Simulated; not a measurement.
CH2FP (SMILES [H]/P=C/F): methods side by side

CH2FP: 5 atoms, total charge 0, spin state singlet. SMILES: `[H]/P=C/F`. The shape is that of a GFN2-xTB optimisation.

```xyz
5

F    -0.4582   -1.5441    0.7059
C    -0.2810   -0.3669    0.0905
P     1.1581    0.4689    0.2459
H    -1.1595   -0.0862   -0.4760
H     0.7407    1.5283   -0.5663
```

Quantity: the energy change with the C2–H4 bond stretched from 1.082 to 1.353 Å, in eV. The values are calculated.

```csv
level,kind,program,value (eV),less FCI/STO-3G,CPU time (all runs)
BLYP/STO-3G (restricted),GGA,unnamed code,0.56,-0.08,2.3 s
revPBE/STO-3G (restricted),GGA,unnamed code,0.58,-0.06,2.3 s
PBE0/STO-3G (restricted),global hybrid,unnamed code,0.75,+0.11,2.2 s
CAM-B3LYP/STO-3G (restricted),range-separated hybrid,unnamed code,0.76,+0.12,2.6 s
RPA@PBE/STO-3G (restricted),RPA,unnamed code,0.58,-0.06,3.3 s
CCSD(T)/STO-3G (restricted),coupled cluster or CI,unnamed code,0.64,0.00,0.38 s
CCSD/STO-3G (restricted),coupled cluster or CI,unnamed code,0.66,+0.02,0.37 s
FCI/STO-3G,exact in the basis,unnamed code,0.64,0.00,43 s
```

FCI/STO-3G is exact within its basis and frozen core, so for wave-function methods in that basis the difference is their error; functionals converge differently with the basis, so for them it is only a difference. The first shape isn't each level's own minimum. The values span 0.56 to 0.76 eV. All rows use very small basis sets, so even the best lies far from the true value. CPU times are rough (shared hosts): they show what a rung costs within a factor of a few.

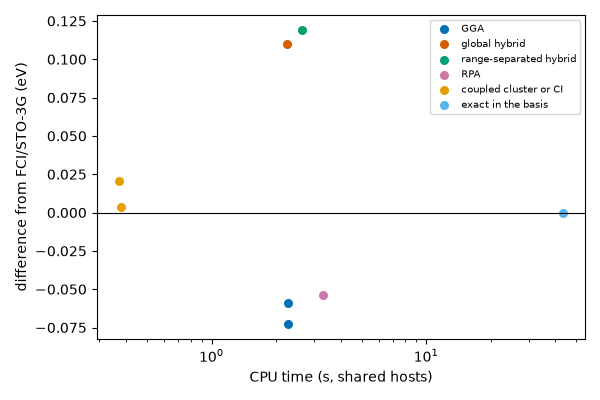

Difference from FCI/STO-3G against processor time, one point a level.
